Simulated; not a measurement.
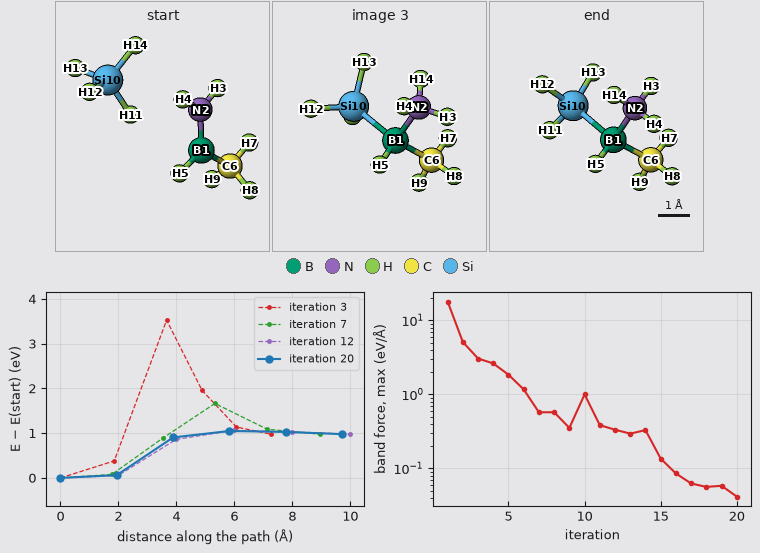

A search for the minimum-energy path of CH10BNSi, made up at the start of CH6BN and SiH4 by the nudged elastic band. Images are numbered from 0 (start) to 5 (end). The plot follows the band through its iterations. The picture is a ball-and-stick view, seen from a free direction.

Computed with RHF/6-31G*. Run with 4 movable images; no climbing image; force threshold 0.05 eV/Å; iteration limit 60; starting path through a guess of the saddle point.

How did the profile develop, and is the result final?

Answer. The run is converged, with reservations. The band converged in 20 iterations. The largest component of the band force went from 18 to 0.042 eV/Å. No image climbed, so unless symmetry puts the highest image on the saddle point, the true maximum along this path can be higher. The first iteration put the highest image at 9.37 eV. The energy climbs by 1.05 eV to image 3 and then falls by 0.07 eV, so the end point sits at +0.98 eV.

Limits of the set-up: the start holds two separate molecules, 3.5 Å apart at their closest, whose relative position is a soft coordinate and is computed without a dispersion correction; Hartree-Fock leaves out electron correlation.

Cost: 2.2 min on 1 thread of Arm Neoverse V2, on a shared host, peak memory 0.15 GiB.
